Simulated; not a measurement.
**Single-point calculation of CrGe**

CrGe (Fm-3m, 2 atoms in the cell), set up with DFT, r2SCAN, all-electron LAPW.

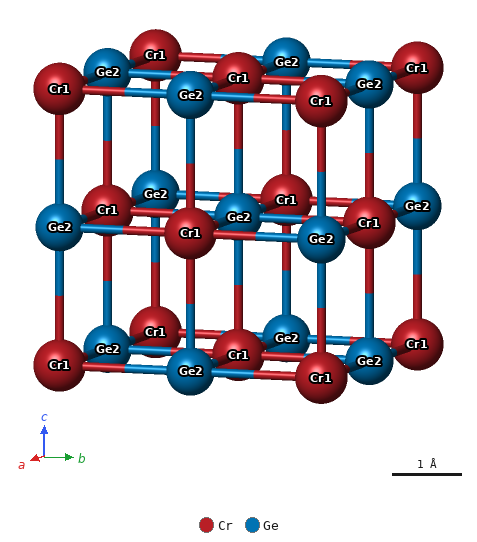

Figure 1. The input geometry (ball-and-stick view of the cell 4 times as large as that of the calculation, set on its symmetry axes, seen slightly off an axis; atoms are numbered from 1 in the order of the input). Near neighbours in the crystal (not all of them lie inside the picture): Cr has 6 Ge at 2.03 Å; Ge has 6 Cr at 2.03 Å.

**The input**
```yaml
crystal:
  lattice:
    - [0.0, 2.0303148074, 2.0303148074]
    - [2.0303148074, 0.0, 2.0303148074]
    - [2.0303148074, 2.0303148074, 0.0]
  atoms:
    - { symbol: Cr, position: [0.0, 0.0, 0.0], spin: 2.0 }
    - { symbol: Ge, position: [0.5, 0.5, 0.5] }
  symmetry: { detect: false }
magnetization:
  spin_polarized: true
kpoints:
  mp_grid: { grid: [13, 13, 13], shift: [0.5, 0.5, 0.5] }
scf:
  occupations: { method: fermi_dirac, width: 0.1 }
hamiltonian:
  xc: r2scan
  pseudopotentials: { kind: all_electron, lapw: { basis_error: 0.001 } }
output:
  forces: true
  stress: true
  eigenvalues: true
  populations: true
```

Launched with:
```bash
dft run input.yaml --threads 1 --pin off --max-ram 3072MiB --backend cpu --events-out ev --progress --plain --runs-dir out
```

**What the program printed**
```
Cr: projections on atomic orbitals take those of the free atom 1s2 2s2 2p6 3s2 3p6 3d5 4s1, of charge +0.00 (hamiltonian.pseudopotentials.projection_atoms)
Ge: projections on atomic orbitals take those of the free atom 1s2 2s2 2p6 3s2 3p6 3d10 4s2 4p2, of charge +0.00 (hamiltonian.pseudopotentials.projection_atoms)
LAPW: plane waves up to 11.252 Å⁻¹, error target 1.0e-3 eV per atom; small_component_spin mean_spin; Cr in spheres of 0.999 Å, 22 of its electrons in bands, Dirac shells []; Ge in spheres of 1.031 Å, 22 of its electrons in bands, Dirac shells [] (how accurate: hamiltonian.pseudopotentials.lapw.basis_error, Limitations)
Engine: dft, x86_64-unknown-linux-gnu
Pseudopotentials: kind: all_electron
Pseudopotential: Cr, LAPW, valence charge 22, lapw/all_electron/scalar/gaussian/Cr, Koelling and Harmon's equation, gaussian nucleus
Pseudopotential: Ge, LAPW, valence charge 22, lapw/all_electron/scalar/gaussian/Ge, Koelling and Harmon's equation, gaussian nucleus
Functional definition: r2SCAN
  parameter k0 = 0.174
  parameter k1 = 0.065
  parameter a1 = 4.9479
  exchange = r2scan_x(k0 = k0, k1 = k1, a1 = a1)
  correlation = r2scan_c
Error: memory limit exceeded: the `scf loop` phase needs 4.16 GiB against the run's memory maximum of 3.00 GiB; largest carriers: full-potential states 1.56 GiB, full-potential basis 1.19 GiB, wavefunctions 0.67 GiB, unmodelled-tail allowance 0.28 GiB, open shells' solve in a pass 0.16 GiB; a smaller basis.ecutwfc or, where none is typed, a larger hamiltonian.pseudopotentials.lapw.basis_error lowers the `full-potential` rows, and so do fewer k-points and bands; a spill directory would not be enough: with 2198 of 2198 wavefunction blocks spilled the largest phase would still need 3.50 GiB
with nothing else changed it takes a maximum of at least 4.17 GiB, with nothing to spare, and 4.58 GiB leaves up to a tenth: --max-ram 4.58GiB where that set the maximum, else more of the term that did, and with no share typed, where 4.58 GiB is over 0.88 of the host's memory or its container's limit, a share of 0.88 or more that holds the maximum too (--max-ram-frac F), where one does; The budget is ten elevenths of this run's memory maximum, which was set by `override`, `--max-ram`. Only more of that lifts it, as far as the next of its terms, where there is one: `probe`, the memory found free on the host or within its container's limit (plus what this process already holds); `hard-limit-fraction`, `--max-ram-frac`'s share of the host's memory or its container's limit, at most the whole. Or run on fewer --threads (every phase holds memory for each worker), or reduce the deck (k-points, bands, cutoff, basis.xc_grid; a resume cannot: its deck is fixed); --dry-run prints the memory plan (there is none under scf.eigensolver.kind: dense, nor of a phonons: deck that is refused for the q-mesh of its integrals; under relax.cell it leaves out what runs after the relaxation; the manual's page Python interface lists what else it leaves out, under The engine at run.memory_plan())
```

**What the run reported**

| quantity | value |
| --- | --- |
| outcome | refused by the program |
| space group (tolerance 0.01 Å) | Fm-3m (225) |
| hardware | 1 thread of Intel Xeon (Sapphire Rapids), 16 GiB of memory available, shared host |

**Diagnosis**

Settings chosen away from the usual ones: crystal.symmetry = {"detect": false}, kpoints.mp_grid.shift = [0.5, 0.5, 0.5]. The program refused the input: “memory limit exceeded: the `scf loop` phase needs 4.16 GiB against the run's memory maximum of 3.00 GiB; largest carriers: full-potential states 1.56 GiB, full-potential basis 1.19 GiB, wavefunctions 0.67 GiB, unmodelled-tail allowance 0.28 GiB, open shells' solve in a pass 0.16 GiB …”

Run time: the run behind this (2 atoms in its input) lasted 0.77 s of wall time on one thread of Intel Xeon Platinum 8488C (Sapphire Rapids). The machine was shared, and the program was a development build.
